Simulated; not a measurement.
**NaH (Fm-3m): how far a G0W0 gap depends on its settings**

Aim: test how the G0W0 gap of NaH built on the rocksalt prototype moves with the number of bands, the screening cutoff and the other choices.

Code: an electronic-structure code. G0W0, plane waves. Spin-unpolarised throughout; all numbers are computed.

5 further runs of the same task are left out: 5 that didn't finish.

**1. Starting point**

The cell was relaxed beforehand with r2SCAN.

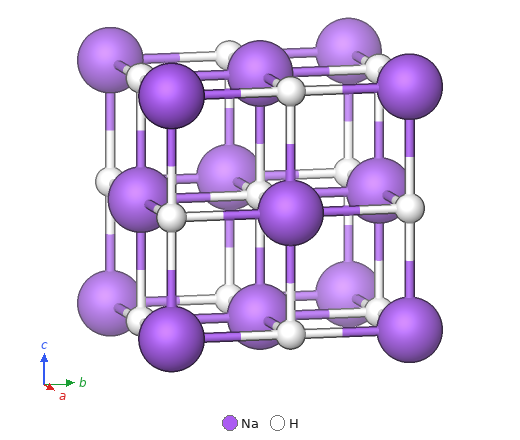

The structure, slightly off an axis: sodium purple, hydrogen white. The conventional cell is drawn.

As a file:

```
Na H
1.0
     0.00000    2.39751    2.39751
     2.39751    0.00000    2.39751
     2.39751    2.39751    0.00000
Na H
1 1
Direct
  0.00000 0.00000 0.00000
  0.50000 0.50000 0.50000
```

**2. From PBE, 2 empty bands, 80 eV**

input.yaml reads:

```yaml
crystal:
  lattice:
    - [0.0, 2.3975122917, 2.3975122917]
    - [2.3975122917, 0.0, 2.3975122917]
    - [2.3975122917, 2.3975122917, 0.0]
  atoms:
    - { symbol: Na, position: [0.0, 0.0, 0.0] }
    - { symbol: H, position: [0.5, 0.5, 0.5] }
kpoints:
  mp_grid: { grid: [4, 4, 4] }
hamiltonian:
  xc: pbe
scf:
  occupations: { method: fixed }
gw:
  n_empty_bands: 2
  ecut_chi: 80
  qp_bands: [v1, c1]
  qp_kpoints: band_edges
  screening: { model: contour_deformation }
```

Command:

```bash
> dft run input.yaml --threads 4 --pin off --max-ram 3686MiB --backend cpu --events-out ev --progress --plain --runs-dir out
```

Standard output:

```text
Warning: RAYON_NUM_THREADS=4 ignored (pool sized by the plan → 4); use --threads N
Engine: dft, x86_64-unknown-linux-gnu
Pseudopotentials: kind: paw
Pseudopotential: Na, paw, valence charge 9, recommended cutoff 420 eV (normal), Na.paw
Pseudopotential: H, paw, valence charge 1, recommended cutoff 420 eV (normal), H.paw
Functional definition: PBE
  parameter kappa = 0.804
  parameter beta = 0.06672455060314922
  exchange = pbe_x(kappa = kappa, mu = beta*pi^2/3)
  correlation = pbe_c(beta = beta)
Crystal: 2 atoms, lattice volume = 27.562 Å³
Basis set: ecut = 420 eV, 537 PW (Γ)
Bands: 9, of which v1, the nominal top of the filled ones, is band 5 counted from 1 (4 counted from 0)
Symmetry: 48 space group operations
Space group: Fm-3m (ITA 225), of the structure as read, at distance tolerance 3.0e-5 Å
k-points: 8 of 64
Non-local potential: Na, projectors of the file, l = 0: 3, l = 1: 2, l = 2: 1
Non-local potential: H, projectors of the file, l = 0: 2, l = 1: 1
PAW form: soft (Blöchl's): semilocal exchange-correlation on the pseudo side does not see the compensation charge
PAW one-centre angular grid: Na, 110 points (default); XC on 64 Gauss nodes
PAW one-centre angular grid: H, 110 points (default); XC on 64 Gauss nodes
Initial density: superposition of atomic densities (neutral atoms: chi_scale 0, normalization atom), corrected by the library's trained network
Initial wavefunctions: pseudopotential atomic-orbital guess
Functional: x = pbe(κ = 0.804, μ = 0.2195149727645171), c = pbe(β = 0.06672455060314922)
SCF iter   1: F=—  HF=-1502.679643 eV  |F-HF|=—  |Δ(HF+E_count)|=         —  Δρ=5.52e-4  dr2=6.86e-5  ethr=1.77e-3  ⟨swp⟩=4.5  Hψ=413  notcnv=0  defer=14
preconditioner: auto → none  [insulator: Δε(μ)=3.791 eV  Ē_g=11.202 eV  n_scr=8 (ndim 8)  ℏωp=10.0 eV  f_vac=0.000  ε∞_Penn≈1.8]
SCF iter   2: F=—  HF=-1502.679478 eV  |F-HF|=—  |Δ(HF+E_count)|=   1.65e-4  Δρ=3.80e-4  dr2=3.57e-5  ethr=6.86e-7  ⟨swp⟩=2.4  Hψ=197  notcnv=0  defer=14
SCF iter   3: F=—  HF=-1502.679518 eV  |F-HF|=—  |Δ(HF+E_count)|=   4.06e-5  Δρ=4.11e-4  dr2=3.60e-5  ethr=3.57e-7  ⟨swp⟩=2.0  Hψ=121  notcnv=0  defer=14
SCF iter   4: F=—  HF=-1502.679505 eV  |F-HF|=—  |Δ(HF+E_count)|=   1.36e-5  Δρ=1.40e-4  dr2=4.09e-6  ethr=3.57e-7  ⟨swp⟩=1.8  Hψ=80  notcnv=0  defer=14
iter 5 did not close the SCF: its close was put off for the readings that it lacked (scf_convergence_deferred on its scf_iter line)
SCF iter   5: F=-1502.679503 eV  HF=-1502.679503 eV  |F-HF|=3.14e-9  |Δ(HF+E_count)|=   1.58e-6  Δρ=1.27e-5  dr2=3.88e-8  ethr=4.09e-8  ⟨swp⟩=1.9  Hψ=79  notcnv=0  defer=14
SCF iter   6: F=-1502.679503 eV  HF=-1502.679503 eV  |F-HF|=3.14e-10  |Δ(HF+E_count)|=   1.09e-8  Δρ=3.87e-6  dr2=2.52e-9  ethr=3.88e-10  ⟨swp⟩=3.9  Hψ=348  notcnv=0
SCF 1 converged in 6 iterations: F = -1502.679503 eV  dr2 = 2.52e-9
NSCF: frozen V_eff on 8 k-points
G₀W₀ screening: q 1/8
G₀W₀ screening: q 2/8 (q-point 5)
G₀W₀ screening: q 3/8 (q-point 6)
G₀W₀ screening: q 4/8 (q-point 2)
G₀W₀ screening: q 5/8 (q-point 4)
G₀W₀ screening: q 6/8 (q-point 8)
G₀W₀ screening: q 7/8 (q-point 3)
G₀W₀ screening: q 8/8 (q-point 7)
G₀W₀ self-energy: k 1/4
G₀W₀ self-energy: k 2/4
G₀W₀ self-energy: k 3/4
G₀W₀ self-energy: k 4/4
NSCF: frozen V_eff on 1 k-points
SCF converged after 6 iterations
Free energy (F): -1502.679503 eV
Harris-Foulkes:  -1502.679503 eV  (|F-HF|=3.14e-10)
Internal energy: -1502.679503 eV  (E = F + TS)
E sigma→0 (E₀):  -1502.679503 eV
Fermi energy:    0.946109 eV
--- Per-component energies (eV) ---
  E_band       = -225.793402
  E_kinetic    = 134.319519
  E_local      = -1321.243897  (includes V_loc(G=0)·N_el)
  E_nonlocal   = 116.581064
  E_hartree    = 473.442641
  E_xc         = -48.256468
  E_vxc        = -62.069993  (∫ρ·V_xc dr)
  E_paw        = -263.559506  (= ΣΔE_a)
  E_vpaw       = -40.263963  (= ΣTr[D̂ρ^β])
  E_aug_tail   = -0.000973  (compensation charges beyond the density's cutoff)
  E_ewald      = -593.961883
  E_smearing   = -0.000000  (= −TS)
  E_closure    = 0.000000  (closes the sum)
  Σ components = -1502.679503   (vs F -1502.679503, Δ=0.00e0)
--- Band table (eV; the first three rows and the last of 8) ---
  k-point 0: bands = ["-49.2418", "-21.1181", "-21.1181", "-21.1181", "-2.7294", "11.5758", "16.7197", "16.7197", "16.7197"]
  k-point 1: bands = ["-49.2381", "-21.1692", "-21.1242", "-21.1242", "-1.6833", "8.2822", "12.6314", "15.1131", "15.1131"]
  k-point 2: bands = ["-49.2344", "-21.2194", "-21.1303", "-21.1303", "0.0760", "4.7488", "11.8865", "14.4753", "14.4753"]
  k-point 7: bands = ["-49.2320", "-21.1803", "-21.1803", "-21.1546", "0.9461", "7.0347", "7.0347", "9.4610", "17.5924"]
--- G₀W₀: contour deformation, 5 samples at zero and on the imaginary axis and 2 off it, 64 q-points, 2 empty bands' worth ---
  eigenvalues of the whole cell's RPA ε∞ on this k-mesh (on a slab, of 1 + 4πα/V) = 2.7445, 2.7445, 2.7445; static W/v taken at q = 0 is 0.364371
  bands read: the sum over 7 bands ends inside a degenerate multiplet in 1 slot, whose members it reads at an even weight; the widest, k=0: bands 7 to 9 (counted from 1) at 1/3 each
  gw.qp_kpoints: band_edges: 4 of 8 stored k-points solved, in 1 pass; an edge of the gap read off the rows below is read off those points alone
    valence top: of the k-points left out ik 5 came nearest to being solved in a further pass, in band 5 (counted from 1, as in the quasiparticle table): it holds the edge there only if its correction is more favourable than any solved in that band by at least 1.209 eV; those differ by 0.190 eV
    conduction bottom: of the k-points left out ik 5 came nearest to being solved in a further pass, in band 6 (counted from 1, as in the quasiparticle table): it holds the edge there only if its correction is more favourable than any solved in that band by at least 2.038 eV; those differ by 0.201 eV
    ik  band        ε_KS         Σx   Σc(E_QP)       V_xc       Z   E_QP_lin       E_QP  E_QP is
     2     5      0.0760   -14.5789     3.2432   -10.5061  0.7378    -0.7720    -0.7535  root
     2     6      4.7488    -3.5906    -2.2787    -7.4878  0.8254     6.4125     6.3673  root
     4     5      0.3087   -14.2249     3.1253   -10.3549  0.7433    -0.4501    -0.4359  root
     4     6      6.0525    -3.8957    -2.3490    -7.9575  0.8173     7.8244     7.7654  root
     6     5      0.7658   -14.2047     3.1060   -10.4476  0.7484     0.1046     0.1148  root
     6     6      5.6256    -4.0520    -2.3889    -7.9532  0.8165     7.1813     7.1380  root
     7     5      0.9461   -14.4093     3.0649   -10.7046  0.7514     0.2969     0.3063  root
     7     6      7.0347    -3.4536    -2.5623    -7.6745  0.8089     8.7592     8.6933  root
```

Wall time 2.9 s (4 threads of an x86-64 CPU, shared host); peak memory 0.28 GiB.

The run ends with 6.06 eV on its mesh, which is not to be quoted. So few empty bands can't build the screening or the self-energy.

**3. From PBE, 60 empty bands, 80 eV**

Changes to input.yaml since step 2:

```diff
@@ -15,3 +15,3 @@
 gw:
-  n_empty_bands: 2
+  n_empty_bands: 60
   ecut_chi: 80
@@ -19,2 +19,2 @@
   qp_kpoints: band_edges
-  screening: { model: contour_deformation }
+  screening: { model: godby_needs }
```

Command:

```bash
> dft run input.yaml --threads 4 --pin off --max-ram 3686MiB --backend cpu --events-out ev --progress --plain --runs-dir out
```

Standard output:

```text
Warning: RAYON_NUM_THREADS=4 ignored (pool sized by the plan → 4); use --threads N
[... 9 set-up lines as earlier in the session ...]
Crystal: 2 atoms, lattice volume = 27.562 Å³
Basis set: ecut = 420 eV, 537 PW (Γ)
Bands: 9, of which v1, the nominal top of the filled ones, is band 5 counted from 1 (4 counted from 0)
[... 2 set-up lines as earlier in the session ...]
k-points: 8 of 64
[... 8 set-up lines as earlier in the session ...]
SCF iter   1: F=—  HF=-1502.679643 eV  |F-HF|=—  |Δ(HF+E_count)|=         —  Δρ=5.52e-4  dr2=6.86e-5  ethr=1.77e-3  ⟨swp⟩=4.5  Hψ=413  notcnv=0  defer=14
preconditioner: auto → none  [insulator: Δε(μ)=3.791 eV  Ē_g=11.202 eV  n_scr=8 (ndim 8)  ℏωp=10.0 eV  f_vac=0.000  ε∞_Penn≈1.8]
SCF iter   2: F=—  HF=-1502.679478 eV  |F-HF|=—  |Δ(HF+E_count)|=   1.65e-4  Δρ=3.80e-4  dr2=3.57e-5  ethr=6.86e-7  ⟨swp⟩=2.4  Hψ=197  notcnv=0  defer=14
SCF iter   3: F=—  HF=-1502.679518 eV  |F-HF|=—  |Δ(HF+E_count)|=   4.06e-5  Δρ=4.11e-4  dr2=3.60e-5  ethr=3.57e-7  ⟨swp⟩=2.0  Hψ=121  notcnv=0  defer=14
SCF iter   4: F=—  HF=-1502.679505 eV  |F-HF|=—  |Δ(HF+E_count)|=   1.36e-5  Δρ=1.40e-4  dr2=4.09e-6  ethr=3.57e-7  ⟨swp⟩=1.8  Hψ=80  notcnv=0  defer=14
iter 5 did not close the SCF: its close was put off for the readings that it lacked (scf_convergence_deferred on its scf_iter line)
SCF iter   5: F=-1502.679503 eV  HF=-1502.679503 eV  |F-HF|=3.14e-9  |Δ(HF+E_count)|=   1.58e-6  Δρ=1.27e-5  dr2=3.88e-8  ethr=4.09e-8  ⟨swp⟩=1.9  Hψ=79  notcnv=0  defer=14
SCF iter   6: F=-1502.679503 eV  HF=-1502.679503 eV  |F-HF|=3.14e-10  |Δ(HF+E_count)|=   1.09e-8  Δρ=3.87e-6  dr2=2.52e-9  ethr=3.88e-10  ⟨swp⟩=3.9  Hψ=348  notcnv=0
SCF 1 converged in 6 iterations: F = -1502.679503 eV  dr2 = 2.52e-9
NSCF: frozen V_eff on 8 k-points
G₀W₀ screening: q 1/8
G₀W₀ screening: q 2/8 (q-point 5)
G₀W₀ screening: q 3/8 (q-point 6)
G₀W₀ screening: q 4/8 (q-point 2)
G₀W₀ screening: q 5/8 (q-point 4)
G₀W₀ screening: q 6/8 (q-point 8)
G₀W₀ screening: q 7/8 (q-point 3)
G₀W₀ screening: q 8/8 (q-point 7)
G₀W₀ self-energy: k 1/4
G₀W₀ self-energy: k 2/4
G₀W₀ self-energy: k 3/4
G₀W₀ self-energy: k 4/4
NSCF: frozen V_eff on 1 k-points
SCF converged after 6 iterations
Free energy (F): -1502.679503 eV
Harris-Foulkes:  -1502.679503 eV  (|F-HF|=3.14e-10)
Internal energy: -1502.679503 eV  (E = F + TS)
E sigma→0 (E₀):  -1502.679503 eV
Fermi energy:    0.946109 eV
--- Per-component energies (eV) ---
  E_band       = -225.793402
  E_kinetic    = 134.319519
  E_local      = -1321.243897  (includes V_loc(G=0)·N_el)
  E_nonlocal   = 116.581064
  E_hartree    = 473.442641
  E_xc         = -48.256468
  E_vxc        = -62.069993  (∫ρ·V_xc dr)
  E_paw        = -263.559506  (= ΣΔE_a)
  E_vpaw       = -40.263963  (= ΣTr[D̂ρ^β])
  E_aug_tail   = -0.000973  (compensation charges beyond the density's cutoff)
  E_ewald      = -593.961883
  E_smearing   = -0.000000  (= −TS)
  E_closure    = 0.000000  (closes the sum)
  Σ components = -1502.679503   (vs F -1502.679503, Δ=0.00e0)
--- Band table (eV; the first three rows and the last of 8) ---
  k-point 0: bands = ["-49.2418", "-21.1181", "-21.1181", "-21.1181", "-2.7294", "11.5758", "16.7197", "16.7197", "16.7197"]
  k-point 1: bands = ["-49.2381", "-21.1692", "-21.1242", "-21.1242", "-1.6833", "8.2822", "12.6314", "15.1131", "15.1131"]
  k-point 2: bands = ["-49.2344", "-21.2194", "-21.1303", "-21.1303", "0.0760", "4.7488", "11.8865", "14.4753", "14.4753"]
  k-point 7: bands = ["-49.2320", "-21.1803", "-21.1803", "-21.1546", "0.9461", "7.0347", "7.0347", "9.4610", "17.5924"]
--- G₀W₀: ω_p = 22.3667 eV, 64 q-points, 60 empty bands' worth ---
  eigenvalues of the whole cell's RPA ε∞ on this k-mesh (on a slab, of 1 + 4πα/V) = 2.8847, 2.8847, 2.8847; static W/v taken at q = 0 is 0.346657
  GN-PPA: 55238/126271 pairs with Re ω̃² < 0 across q-mesh
  bands read: the sum over 65 bands ends inside a degenerate multiplet in 1 slot, whose members it reads at an even weight; the widest, k=6: bands 65 to 66 (counted from 1) at 1/2 each
  gw.qp_kpoints: band_edges: 4 of 8 stored k-points solved, in 1 pass; an edge of the gap read off the rows below is read off those points alone
    valence top: of the k-points left out ik 5 came nearest to being solved in a further pass, in band 5 (counted from 1, as in the quasiparticle table): it holds the edge there only if its correction is more favourable than any solved in that band by at least 1.209 eV; those differ by 0.084 eV
    conduction bottom: of the k-points left out ik 5 came nearest to being solved in a further pass, in band 6 (counted from 1, as in the quasiparticle table): it holds the edge there only if its correction is more favourable than any solved in that band by at least 2.133 eV; those differ by 0.057 eV
    ik  band        ε_KS         Σx   Σc(E_QP)       V_xc       Z   E_QP_lin       E_QP  E_QP is
     2     5      0.0760   -14.5789     2.5449   -10.5061  0.7639    -1.5252    -1.4518  root
     2     6      4.7488    -3.5906    -3.2661    -7.4878  0.8275     5.3833     5.3799  root
     4     5      0.3087   -14.2249     2.3808   -10.3549  0.7620    -1.2285    -1.1805  root
     4     6      6.0525    -3.8957    -3.3846    -7.9575  0.8201     6.7341     6.7298  root
     6     5      0.7658   -14.2047     2.3103   -10.4476  0.7623    -0.7277    -0.6810  root
     6     6      5.6256    -4.0520    -3.2807    -7.9532  0.8227     6.2499     6.2462  root
     7     5      0.9461   -14.4093     2.2613   -10.7046  0.7640    -0.5338    -0.4973  root
     7     6      7.0347    -3.4536    -3.5579    -7.6745  0.8176     7.7016     7.6977  root
```

Wall time 4.3 s (4 threads of an x86-64 CPU, shared host); peak memory 0.29 GiB.

With 60 empty bands and 80 eV for the screening, the 4×4×4 mesh shows 3.80 eV for PBE and 5.88 eV for the quasiparticles (+2.08 eV). The renormalisation factors Z of the two edge bands lie between 0.76 and 0.83.

[end of part 1 of 2]
